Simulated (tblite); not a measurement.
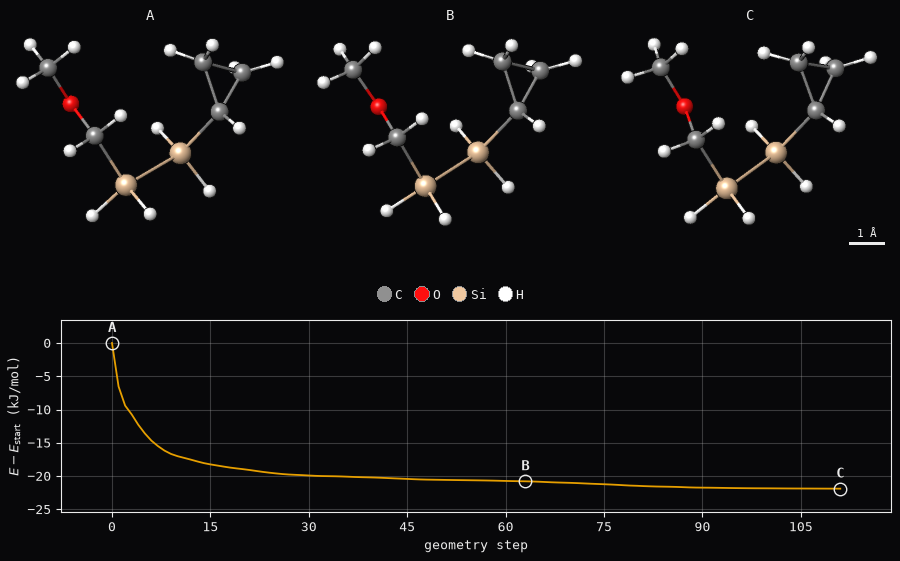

Frames of a relaxation of C5H14OSi2, marked on the history of the run. The picture is a ball-and-stick view, seen at a tilt.

Method: GFN2-xTB geometry optimisation, gas phase in tblite 0.8.0. 

Describe the path.

After 111 geometry steps the energy has fallen by 21.9 kJ/mol. The largest move after the best rigid fit is that of an H atom, 0.78 Å. By element the largest moves are H 0.78 Å, C 0.43 Å, O 0.40 Å, Si 0.13 Å. Among the contacts that change: C–Si 1.875 → 1.911 Å, H–Si 1.501 → 1.469 Å, C–O 1.426 → 1.401 Å, C–C 1.509 → 1.492 Å. Bond angles that change, for instance: O–C–Si 116.6° → 104.1°, Si–Si–H 109.9° → 117.0°, Si–C–H 107.6° → 113.3°. The run took 1.7 s on 1 thread of Arm Neoverse N1 (shared host). From step 0 to 63: an H atom moves most (0.41 Å), energy −20.8 kJ/mol. From step 63 to 111: an H atom moves most (0.44 Å), energy −1.11 kJ/mol.

```tsv
step	E − E(0), kJ/mol
0	0.00
1	-6.54
2	-9.41
3	-10.73
4	-12.28
5	-13.58
6	-14.67
7	-15.49
8	-16.18
9	-16.68
10	-17.02
15	-18.25
21	-19.10
26	-19.70
31	-19.97
37	-20.14
42	-20.30
47	-20.51
53	-20.61
58	-20.69
63	-20.79
68	-20.97
74	-21.19
79	-21.43
84	-21.59
90	-21.74
95	-21.81
100	-21.85
106	-21.88
111	-21.90
```
